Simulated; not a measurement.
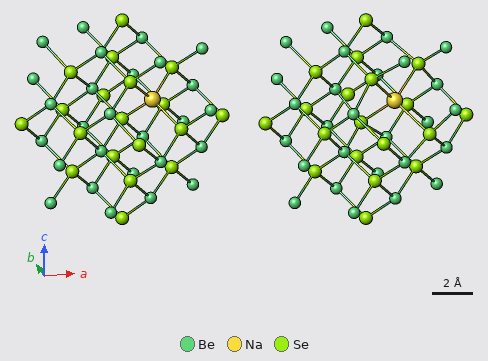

Two geometries of a defect cell of composition Be₃₁NaSe₃₂, drawn at one scale. One is the start of a relaxation, the other its converged end. Style: ball-and-stick. Shown: the atoms within 5.8 Å of the atom that moves most (axes of the cell of the calculation (origin shifted)), slightly off an axis.

The calculation used an electronic-structure code, DFT, PBEsol, PAW, plane waves. (plane-wave cutoff 420 eV; k-point mesh 1 × 1 × 1; mesh shifted by (0.25, 0.25, 0.25); collinear spin; atoms relaxed in a fixed cell; force threshold 0.03 eV/Å; at most 80 steps)

Q: Which geometry has the lower energy?

A: The right one is the relaxed one. The atoms of the start lie slightly off their symmetric places, so part of the fall in energy undoes that. The energy falls by 2.579 eV per cell of the calculation in 4 geometry steps. The largest force component goes from 2.7 to 0.01 eV/Å. The atom that moves furthest is a Se atom (0.37 Å along [−1 1 −1]). By element the largest moves are Se 0.37 Å, Na 0.11 Å, Be 0.09 Å. The lattice vectors keep their values. Among the contacts that change: Na–Se 2.199 → 2.556 Å, Na–Se 2.253 → 2.556 Å, Be–Se 2.254 → 2.154 Å, Be–Se 2.244 → 2.168 Å. Among the angles between lasting bonds that change: Be–Se–Na 110.7° → 100.4°, Be–Se–Na 109.3° → 100.2°, Se–Be–Se 109.3° → 100.9°.

The PBEsol relaxation behind this (64 atoms in its input) took 5.3 s of wall time on one NVIDIA GB200 GPU, with 8 threads of Arm Neoverse V2. Command: `dft run in.yaml --threads 8 --pin off --max-ram 118750MiB --runs-dir r --events-out ev --progress --plain --backend cuda --devices 0, --max-vram 170GiB`. The host was shared, so the time is rough. The program was a development build.
